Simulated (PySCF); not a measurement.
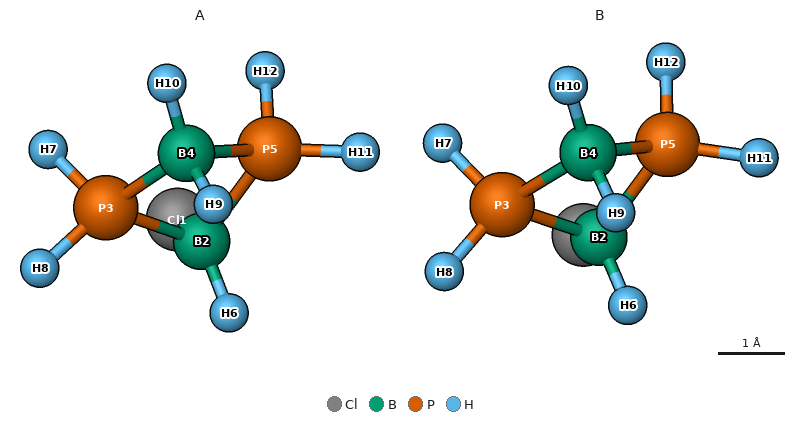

Two geometries of B₂P₂H₇Cl, drawn at one scale. One is the start of a relaxation, the other its converged end. A ball-and-stick model, seen from a free direction.

All numbers below come from PySCF 2.14.0, density-fitted response routines, PBE0-D3(BJ)/def2-SVP geometry optimisation, gas phase. 

Question: Which geometry has the lower energy?

Answer: Structure B is the relaxed one. The start comes from GFN2-xTB. Its atoms were then displaced at random by about 0.01 Å. Cl1 moves most after the best rigid fit: 0.27 Å. Largest moves by element: Cl 0.27 Å, H 0.22 Å, B 0.10 Å, P 0.09 Å. Among the contacts that change: B4–H9 1.164 → 1.217 Å, P3–B4 1.924 → 1.972 Å, B2–H6 1.183 → 1.219 Å, P5–H11 1.384 → 1.416 Å. Among the angles between lasting bonds that change: P3–B2–H6 113.0° → 103.9°, Cl1–B2–P3 113.5° → 121.1°, Cl1–B2–P5 114.8° → 121.2°. After 7 geometry steps the energy has fallen by 20.0 kJ/mol. Cost: 47 s on 1 thread of Arm Neoverse V1 (shared host).
